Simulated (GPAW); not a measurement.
# MgPd₃: crystal density minus free atoms

MgPd₃ in the cubic space group Pm3̄m, a = 3.969 Å. The map shows the electron density less that of free, spherical, neutral atoms set at the same places, in a plane through a Pd atom and its nearest neighbour. It comes from a density by PBE in GPAW (a 450 eV cutoff and 6 × 6 × 6 k-points). The geometry is the one relaxed with PBE. Red marks more electrons than in the free atoms, blue fewer; grey discs hide the 0.65 Å about each nucleus in or near the plane. Values under −0.18 e/Å³, found near nuclei, share the last colour.

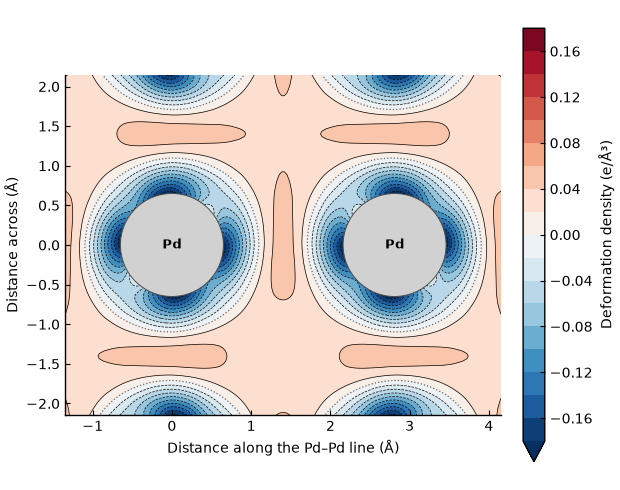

The two atoms are 2.81 Å apart, and the deformation density between them is highest about halfway, at 0.053 e/Å³. There is no strong ridge between the nuclei, as is usual for metals, whose bonding electrons are spread over the whole crystal. In the whole cell, more than half an ångström from the nuclei, the deformation density runs from −0.260 to 0.074 e/Å³. The structure is taken as given: this run doesn't tell whether it is the form that the compound takes at room conditions.

Values given without a source come from calculations.

The run (GPAW, SCF and density, PBE, MgPd3, 4 atoms, k-mesh 6×6×6, cutoff 450 eV) took 16 s on 4 MPI ranks of Arm Neoverse N1, shared host.
